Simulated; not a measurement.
**Nudged elastic band of C$_{2}$H$_{8}$ClGa**

C$_{2}$H$_{8}$ClGa, computed with RHF/def2-mTZVP.

One setting was made poor on purpose. It belongs to a series of runs on one base structure; here: band between the two ends.

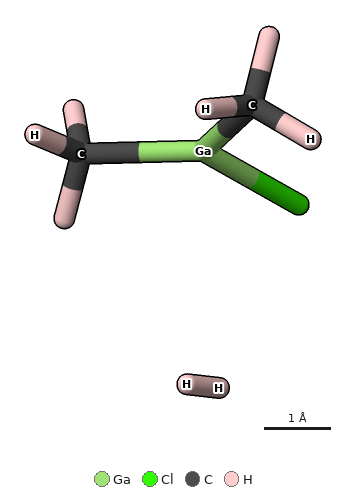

Fig. 1: The structure as given in the input (stick view, seen at a tilt). Sticks mark near contacts. Bond lengths as drawn: Cl–Ga 2.20 Å, C–Ga 1.98 Å, C–H 1.08 to 1.09 Å and H–H 0.73 Å.

Input
```yaml
crystal:
  periodic: [false, false, false]
  atoms:
    - { symbol: Ga, position_ang: [-0.706499, 0.005509, -0.093691] }
    - { symbol: Cl, position_ang: [-1.877426, -1.825439, 0.23105] }
    - { symbol: C, position_ang: [-0.020043, 0.243833, -1.932939] }
    - { symbol: C, position_ang: [-0.541791, 1.166372, 1.498862] }
    - { symbol: H, position_ang: [1.91995, -2.55474, 0.895372] }
    - { symbol: H, position_ang: [2.484546, -2.090954, 0.844499] }
    - { symbol: H, position_ang: [0.89653, 0.821649, -1.948714] }
    - { symbol: H, position_ang: [-0.750694, 0.776357, -2.534078] }
    - { symbol: H, position_ang: [0.161404, -0.709546, -2.411802] }
    - { symbol: H, position_ang: [-0.202689, 0.595982, 2.355471] }
    - { symbol: H, position_ang: [0.145934, 1.987415, 1.338566] }
    - { symbol: H, position_ang: [-1.509223, 1.583561, 1.757402] }
basis:
  gaussian: { orbitals: def2-mTZVP }
hamiltonian:
  xc: hf
neb:
  order_check: false
  images: 9
  f_tol: 0.05
  max_iterations: 60
  initial_path: linear
  final_atoms:
    - { symbol: Ga, position_ang: [0.59663828, 0.15688959, 0.04598581] }
    - { symbol: Cl, position_ang: [-0.93109927, -2.80058287, 0.61451136] }
    - { symbol: C, position_ang: [0.1270369, 0.31319753, -1.88643595] }
    - { symbol: C, position_ang: [-0.36916997, 1.16819571, 1.46776675] }
    - { symbol: H, position_ang: [0.21330711, -3.30236214, 0.89397738] }
    - { symbol: H, position_ang: [1.87754825, -0.7089571, 0.44576973] }
    - { symbol: H, position_ang: [0.90543236, 0.84843417, -2.42381377] }
    - { symbol: H, position_ang: [-0.80542939, 0.84183793, -2.04770274] }
    - { symbol: H, position_ang: [0.0431892, -0.66422519, -2.35017838] }
    - { symbol: H, position_ang: [-0.30805516, 0.67939782, 2.43292971] }
    - { symbol: H, position_ang: [0.06710921, 2.15787114, 1.5820571] }
    - { symbol: H, position_ang: [-1.41650851, 1.31030243, 1.22513101] }
```

Run as:
```bash
dft run input.yaml --threads 2 --pin off --max-ram 3072MiB --backend cpu --events-out ev --progress --plain --runs-dir out
```

What the program printed
```
Engine: dft, aarch64-unknown-linux-gnu
Functional definition: HF
  exchange = exact_x
  correlation = 0
1232 factors; integrals over basis functions are off by at most 5.8e-4 eV
mean field evaluation 1: about -67023.8763 eV, gradient 3.5e1 eV
mean field evaluation 2: about -67024.0022 eV, gradient 3.5e1 eV
mean field evaluation 4: about -67027.1108 eV, gradient 4.0e0 eV
mean field evaluation 8: about -67027.1478 eV, gradient 2.1e-1 eV
mean field -67027.14797650 eV, -2463.2022555036 hartree, gradient 2.2e-5 eV, S^2 0.000000; 0 other end points of the search recorded, 0 dependent functions left out
the calculation of the forces begins
reference -67027.14797650 eV, -2463.2022555036 hartree; 34, 34 occupied and 86, 86 virtual orbitals, 1232 factors
1231 factors; integrals over basis functions are off by at most 7.7e-4 eV
mean field evaluation 16: about -67025.7872 eV, gradient 3.6e0 eV
mean field -67025.83118502 eV, -2463.1538643092 hartree, gradient 2.7e-5 eV, S^2 0.000000; 0 other end points of the search recorded, 0 dependent functions left out
[... from here on the field's lines of each further geometry are left out, up to the last ...]
NEB iter   1: max|band force component| = 4.471e0 eV/Å  barrier→ = 6.8246 eV  barrier← = 5.5078 eV  Δτ_max = 0.2000 Å  (417 SCF iters)
NEB iter   2: max|band force component| = 4.534e0 eV/Å  barrier→ = 5.3559 eV  barrier← = 4.0391 eV  Δτ_max = 0.2000 Å  (288 SCF iters)
NEB iter   3: max|band force component| = 4.415e0 eV/Å  barrier→ = 4.0448 eV  barrier← = 2.7280 eV  Δτ_max = 0.2000 Å  (283 SCF iters)
NEB iter   4: max|band force component| = 4.209e0 eV/Å  barrier→ = 3.2340 eV  barrier← = 1.9172 eV  Δτ_max = 0.2000 Å  (280 SCF iters)
NEB iter   5: max|band force component| = 2.461e0 eV/Å  barrier→ = 2.3862 eV  barrier← = 1.0694 eV  Δτ_max = 0.2000 Å  (281 SCF iters)
NEB iter   6: max|band force component| = 3.219e0 eV/Å  barrier→ = 2.0152 eV  barrier← = 0.6984 eV  Δτ_max = 0.1003 Å  (277 SCF iters)
NEB iter   7: max|band force component| = 5.957e-1 eV/Å  barrier→ = 1.8866 eV  barrier← = 0.5698 eV  Δτ_max = 0.2000 Å  (278 SCF iters)
NEB iter   8: max|band force component| = 6.607e-1 eV/Å  barrier→ = 2.0477 eV  barrier← = 0.7310 eV  Δτ_max = 0.1009 Å  (279 SCF iters)
NEB iter   9: max|band force component| = 4.423e-1 eV/Å  barrier→ = 2.0410 eV  barrier← = 0.7242 eV  CI = image 6  Δτ_max = 0.0928 Å  (283 SCF iters)
NEB iter  10: max|band force component| = 2.335e-1 eV/Å  barrier→ = 2.0575 eV  barrier← = 0.7407 eV  CI = image 6  Δτ_max = 0.0652 Å  (278 SCF iters)
NEB iter  11: max|band force component| = 6.380e-2 eV/Å  barrier→ = 2.0553 eV  barrier← = 0.7385 eV  CI = image 6  Δτ_max = 0.0717 Å  (260 SCF iters)
the calculation of the forces begins
reference -67025.81804732 eV, -2463.1533815076 hartree; 34, 34 occupied and 86, 86 virtual orbitals, 1231 factors
1232 factors; integrals over basis functions are off by at most 6.7e-4 eV
mean field evaluation 960: about -67021.6206 eV, gradient 3.6e1 eV
mean field -67025.09333600 eV, -2463.1267488582 hartree, gradient 2.5e-5 eV, S^2 0.000000; 1 other end points of the search recorded, 0 dependent functions left out
the calculation of the forces begins
reference -67025.09333600 eV, -2463.1267488582 hartree; 34, 34 occupied and 86, 86 virtual orbitals, 1232 factors
NEB iter  12: max|band force component| = 3.097e-2 eV/Å  barrier→ = 2.0546 eV  barrier← = 0.7378 eV  CI = image 6  Δτ_max = 0.0000 Å  (575 SCF iters)
```

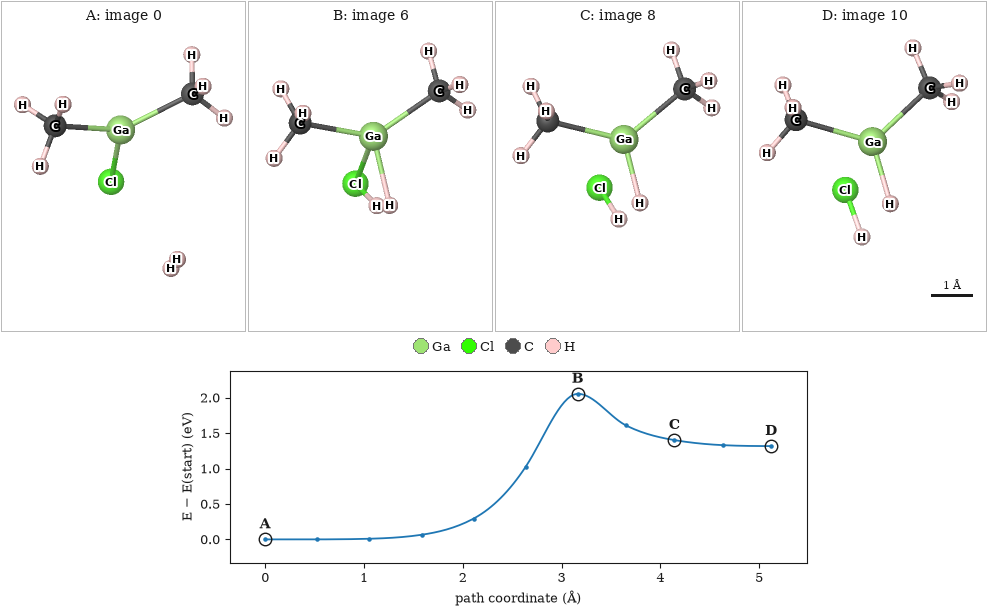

Fig. 2: Images of the last band (counted from 0; ball-and-stick, seen at a tilt) above the energy along the path; the line is a cubic interpolation that uses the forces. The highest image is number 6, 2.055 eV above the start and 0.738 eV above the end (the climbing image); the end lies 1.317 eV above the start. The path is 5.12 Å long. The band converged in 12 iterations.

```
Total energy: -67025.09333600 eV, -2463.1267488582 hartree
Atom 0 at     0.186448    -0.072933     0.045020 Å, force    -0.017042    -0.012320     0.000959 eV/Å
Atom 1 at    -1.039987    -2.406969     0.491171 Å, force     0.007192     0.002912    -0.000425 eV/Å
Atom 2 at     0.176596     0.164590    -1.915202 Å, force    -0.007483     0.000069     0.002440 eV/Å
Atom 3 at    -0.315444     1.072631     1.572951 Å, force    -0.008388     0.000231    -0.004184 eV/Å
Atom 4 at     0.421847    -1.981420     0.575536 Å, force     0.011306     0.009720     0.000424 eV/Å
Atom 5 at     1.292068    -1.328873     0.522049 Å, force    -0.014270    -0.005395    -0.001527 eV/Å
Atom 6 at     0.989838     0.811876    -2.225669 Å, force     0.001505     0.002796    -0.007200 eV/Å
Atom 7 at    -0.750598     0.619246    -2.244538 Å, force     0.009397    -0.001230     0.002587 eV/Å
Atom 8 at     0.287959    -0.782940    -2.425468 Å, force     0.002565     0.000860     0.003812 eV/Å
Atom 9 at    -0.230074     0.540722     2.511098 Å, force     0.001402    -0.001785    -0.002176 eV/Å
Atom 10 at     0.320659     1.949839     1.621581 Å, force     0.002454     0.003829     0.006324 eV/Å
Atom 11 at    -1.339312     1.414227     1.471470 Å, force     0.011363     0.000312    -0.001033 eV/Å
Dipole moment:     0.321996     0.543142    -0.098702 e Å
this run last wrote the band of iteration 12 to [file]
```

The last band as extended XYZ (Å, eV, eV/Å)
```
12
Properties=species:S:1:pos:R:3:forces:R:3 image=0 energy=-67027.14798
Ga   -0.7065    0.0055   -0.0937    0.0028  -0.0117   0.0027
Cl   -1.8774   -1.8254    0.2311    0.0035   0.0126  -0.0023
C    -0.0200    0.2438   -1.9329   -0.0014   0.0039   0.0037
C    -0.5418    1.1664    1.4989   -0.0055  -0.0015  -0.0059
H     1.9200   -2.5547    0.8954    0.0103   0.0085  -0.0009
H     2.4845   -2.0910    0.8445   -0.0103  -0.0072   0.0008
H     0.8965    0.8216   -1.9487   -0.0001   0.0013   0.0013
H    -0.7507    0.7764   -2.5341   -0.0004  -0.0020  -0.0046
H     0.1614   -0.7095   -2.4118   -0.0009  -0.0034   0.0003
H    -0.2027    0.5960    2.3555    0.0018  -0.0050   0.0017
H     0.1459    1.9874    1.3386    0.0026   0.0027  -0.0016
H    -1.5092    1.5836    1.7574   -0.0024   0.0018   0.0048
12
Properties=species:S:1:pos:R:3:forces:R:3 image=1 energy=-67027.14796
Ga   -0.6930   -0.0278   -0.0885   -0.0187   0.0312  -0.0119
Cl   -1.9854   -1.7810    0.1927   -0.0031  -0.0106   0.0029
C     0.0175    0.1956   -1.9206   -0.0107  -0.0056  -0.0058
C    -0.4800    1.1007    1.5216   -0.0095  -0.0041   0.0071
H     1.7686   -2.3377    0.8404    0.0038  -0.0048   0.0017
H     2.2952   -1.8324    0.7821    0.0003   0.0013  -0.0003
H     0.9291    0.7806   -1.9326    0.0063   0.0033  -0.0029
H    -0.7105    0.7102   -2.5410    0.0078  -0.0061   0.0148
H     0.2131   -0.7635   -2.3831    0.0051   0.0014   0.0014
H    -0.2269    0.4943    2.3831    0.0036   0.0011   0.0024
H     0.2857    1.8560    1.3948    0.0038   0.0026  -0.0005
H    -1.4135    1.6049    1.7510    0.0114  -0.0098  -0.0090
12
Properties=species:S:1:pos:R:3:forces:R:3 image=2 energy=-67027.13883
Ga   -0.6225   -0.0749   -0.0665   -0.0293   0.0004  -0.0056
Cl   -1.8673   -1.8631    0.2307   -0.0096   0.0125  -0.0037
C     0.0586    0.1632   -1.9071   -0.0117  -0.0079  -0.0072
C    -0.4305    1.0650    1.5375   -0.0071  -0.0063   0.0070
H     1.5258   -2.1605    0.7634    0.0310   0.0011   0.0038
H     2.0243   -1.6279    0.6945    0.0090  -0.0189   0.0059
H     0.9617    0.7608   -1.9329    0.0085   0.0088   0.0035
H    -0.6864    0.6693   -2.5133    0.0025   0.0007  -0.0031
H     0.2602   -0.7919   -2.3753    0.0011   0.0001   0.0015
H    -0.2259    0.4639    2.4150    0.0004  -0.0016   0.0004
H     0.3590    1.7983    1.4292    0.0050   0.0056  -0.0060
H    -1.3571    1.5979    1.7248    0.0000   0.0053   0.0035
12
Properties=species:S:1:pos:R:3:forces:R:3 image=3 energy=-67027.08273
Ga   -0.4898   -0.1294   -0.0340   -0.0737   0.0004  -0.0107
Cl   -1.6530   -1.9747    0.2923   -0.0768   0.0441  -0.0222
C     0.1001    0.1468   -1.9011   -0.0250   0.0052  -0.0023
C    -0.3855    1.0500    1.5497   -0.0253   0.0011  -0.0037
H     1.2530   -2.0364    0.6971    0.0985  -0.0374   0.0226
H     1.7769   -1.5284    0.6361    0.0941  -0.0127   0.0157
H     0.9875    0.7635   -1.9812   -0.0068  -0.0043   0.0432
H    -0.6961    0.6521   -2.4393    0.0109   0.0057  -0.0495
H     0.2831   -0.7939   -2.4040   -0.0014  -0.0025   0.0134
H    -0.2187    0.4849    2.4583    0.0015  -0.0144  -0.0193
H     0.3822    1.8097    1.4671    0.0051  -0.0199  -0.0297
H    -1.3397    1.5558    1.6589   -0.0011   0.0347   0.0425
12
Properties=species:S:1:pos:R:3:forces:R:3 image=4 energy=-67026.85399
Ga   -0.2994   -0.1707    0.0032   -0.3257  -0.0402  -0.0355
Cl   -1.4420   -2.0651    0.3466   -0.2794   0.2377  -0.1011
C     0.1473    0.1395   -1.8993   -0.0657  -0.0116   0.0067
C    -0.3390    1.0456    1.5628   -0.0613  -0.0146  -0.0155
H     1.0001   -1.9518    0.6442    0.3815  -0.0712   0.0694
H     1.5585   -1.4776    0.5949    0.3098  -0.0355   0.0508
H     1.0014    0.7798   -2.0864   -0.0080  -0.0222   0.1419
H    -0.7223    0.6305   -2.3278    0.0203   0.0038  -0.1095
H     0.2859   -0.7912   -2.4332    0.0042  -0.0097   0.0066
H    -0.2252    0.5185    2.5012    0.0073  -0.0304  -0.0245
H     0.3702    1.8643    1.5344    0.0267  -0.0784  -0.0945
H    -1.3355    1.4782    1.5595   -0.0097   0.0724   0.1052
12
Properties=species:S:1:pos:R:3:forces:R:3 image=5 energy=-67026.12272
Ga   -0.0721   -0.1557    0.0310   -1.1001  -0.3642  -0.0563
Cl   -1.2274   -2.2262    0.4191   -0.7068   0.7507  -0.2934
C     0.1796    0.1497   -1.9071   -0.0206  -0.0745   0.0300
C    -0.3104    1.0590    1.5727   -0.0159  -0.0702   0.0018
H     0.7408   -1.9037    0.5982    1.4303   0.3547   0.0989
H     1.3587   -1.4407    0.5599    0.3030  -0.4443   0.1570
H     1.0004    0.8003   -2.1855    0.0119  -0.0219   0.1649
H    -0.7368    0.6195   -2.2553    0.0323  -0.0282  -0.0510
H     0.2855   -0.7876   -2.4352    0.0042  -0.0146  -0.0345
H    -0.2311    0.5371    2.5164   -0.0021  -0.0162   0.0130
H     0.3432    1.9229    1.5966    0.0522  -0.0944  -0.1136
H    -1.3303    1.4255    1.4893    0.0117   0.0232   0.0832
12
Properties=species:S:1:pos:R:3:forces:R:3 image=6 energy=-67025.09334
Ga    0.1864   -0.0729    0.0450   -0.0170  -0.0123   0.0010
Cl   -1.0400   -2.4070    0.4912    0.0072   0.0029  -0.0004
C     0.1766    0.1646   -1.9152   -0.0075   0.0001   0.0024
C    -0.3154    1.0726    1.5730   -0.0084   0.0002  -0.0042
H     0.4218   -1.9814    0.5755    0.0113   0.0097   0.0004
H     1.2921   -1.3289    0.5220   -0.0143  -0.0054  -0.0015
H     0.9898    0.8119   -2.2257    0.0015   0.0028  -0.0072
H    -0.7506    0.6192   -2.2445    0.0094  -0.0012   0.0026
H     0.2880   -0.7829   -2.4255    0.0026   0.0009   0.0038
H    -0.2301    0.5407    2.5111    0.0014  -0.0018  -0.0022
H     0.3207    1.9498    1.6216    0.0025   0.0038   0.0063
H    -1.3393    1.4142    1.4715    0.0114   0.0003  -0.0010
12
Properties=species:S:1:pos:R:3:forces:R:3 image=7 energy=-67025.54014
Ga    0.3614   -0.0013    0.0507    0.2515   0.1055   0.0125
Cl   -1.0572   -2.5402    0.5258   -0.0439  -0.1986   0.0415
C     0.1714    0.1960   -1.9145   -0.0093   0.0436   0.0055
C    -0.3186    1.0961    1.5581   -0.0078   0.0364  -0.0281
H     0.2164   -2.2652    0.6167   -0.3187  -0.4239   0.0738
H     1.4222   -1.1488    0.4929    0.1946   0.2635  -0.0480
H     0.9759    0.8328   -2.2717   -0.0142   0.0278  -0.0753
H    -0.7648    0.6373   -2.2314   -0.0086   0.0301   0.0216
H     0.2807   -0.7632   -2.4081   -0.0125   0.0303   0.0275
H    -0.2361    0.5521    2.4921   -0.0082   0.0171  -0.0313
H     0.2952    1.9876    1.6471   -0.0271   0.0580   0.0454
H    -1.3466    1.4167    1.4421    0.0043   0.0102  -0.0451
12
Properties=species:S:1:pos:R:3:forces:R:3 image=8 energy=-67025.74688
Ga    0.4709    0.0493    0.0532    0.0445   0.0214   0.0085
Cl   -1.1390   -2.6378    0.5430   -0.0321  -0.0540   0.0066
C     0.1770    0.2428   -1.9057    0.0068   0.0138   0.0019
C    -0.3109    1.1296    1.5311    0.0119   0.0200  -0.0107
H     0.1363   -2.6271    0.6966   -0.0552  -0.1709   0.0402
H     1.5690   -1.0366    0.4837    0.0786   0.0464  -0.0054
H     0.9578    0.8719   -2.3249   -0.0138   0.0243  -0.0328
H    -0.7765    0.6827   -2.1706   -0.0025   0.0242   0.0293
H     0.2536   -0.7213   -2.3972   -0.0140   0.0237   0.0124
H    -0.2630    0.5857    2.4679   -0.0127   0.0134  -0.0209
H     0.2657    2.0413    1.6621   -0.0176   0.0331   0.0114
H    -1.3409    1.4195    1.3608    0.0062   0.0044  -0.0404
12
Properties=species:S:1:pos:R:3:forces:R:3 image=9 energy=-67025.81805
Ga    0.5501    0.0749    0.0577    0.0064   0.0151   0.0012
Cl   -1.1557   -2.6741    0.5463    0.0064  -0.0052   0.0011
C     0.1775    0.2863   -1.8891   -0.0006  -0.0007   0.0009
C    -0.3067    1.1560    1.4970   -0.0007  -0.0013  -0.0079
H     0.0548   -3.0160    0.7929   -0.0210  -0.0592   0.0135
H     1.7069   -0.9437    0.4783    0.0231   0.0078   0.0008
H     0.9366    0.9148   -2.3480   -0.0043   0.0073  -0.0020
H    -0.7856    0.7396   -2.0924    0.0002   0.0079   0.0141
H     0.2141   -0.6714   -2.3969   -0.0061   0.0108  -0.0025
H    -0.3024    0.6270    2.4432   -0.0069   0.0089  -0.0028
H     0.2414    2.0827    1.6470   -0.0011   0.0073  -0.0021
H    -1.3310    1.4241    1.2640    0.0047   0.0015  -0.0143
12
Properties=species:S:1:pos:R:3:forces:R:3 image=10 energy=-67025.83119
Ga    0.6045    0.1179    0.0581    0.0271  -0.0111   0.0074
Cl   -1.1178   -2.7434    0.5586   -0.0294   0.0116  -0.0069
C     0.1795    0.3296   -1.8794   -0.0081   0.0016  -0.0051
C    -0.3197    1.1697    1.4782   -0.0042   0.0098  -0.0043
H    -0.0126   -3.3209    0.8497    0.0267  -0.0133   0.0074
H     1.8206   -0.8332    0.4665   -0.0193   0.0150  -0.0062
H     0.9996    0.8212   -2.3960   -0.0021  -0.0011   0.0053
H    -0.7145    0.9188   -2.0484    0.0045  -0.0051   0.0003
H     0.0418   -0.6342   -2.3585    0.0016   0.0040   0.0029
H    -0.3066    0.6651    2.4371    0.0011  -0.0031  -0.0012
H     0.1766    2.1279    1.6139    0.0023  -0.0060  -0.0001
H    -1.3515    1.3815    1.2203   -0.0001  -0.0023   0.0006
```

Summary

- outcome: converged
- highest image above the start: 2.055 eV
- highest image above the end: 0.738 eV
- hardware: 2 threads of Arm Neoverse V1, 24 GiB of memory available, shared host
- wall time: 4.2 min (CPU time 7.8 min)
- peak memory: 0.29 GiB

Remarks

A deliberately poor setting: straight start. Whether the highest image is a saddle point, and of what order, was not checked.
